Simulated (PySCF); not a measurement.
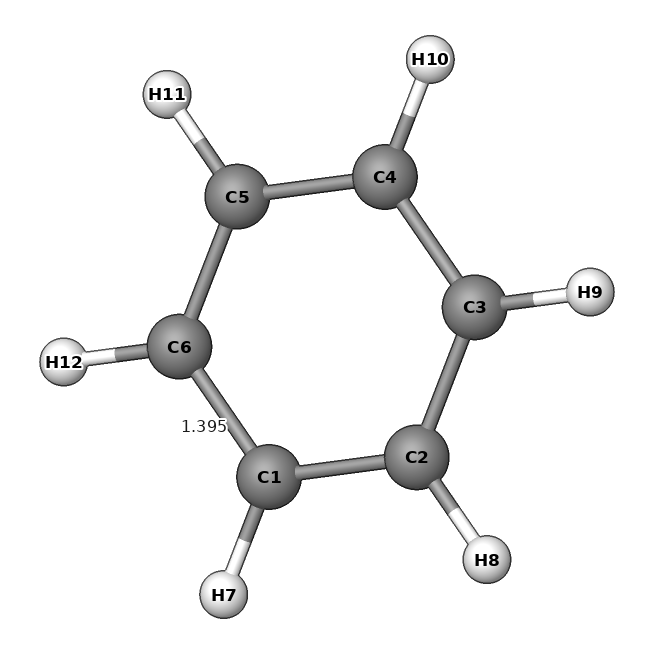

The numbers beside the sticks are distances in Å. Sticks don't show bond order. The computed structure is the end point of a PBE0-D3(BJ)/def2-SVP optimisation. No frequency run is at hand to confirm it as a minimum.

Which of the marked bonds are single, double, triple or aromatic?

Answer. C1–C6 aromatic.

Give the structure as SMILES.

Answer. c1ccccc1

The PBE0-D3(BJ)/def2-SVP geometry optimisation behind this (12 atoms in its input) took 12 s on one thread (processor not recorded).
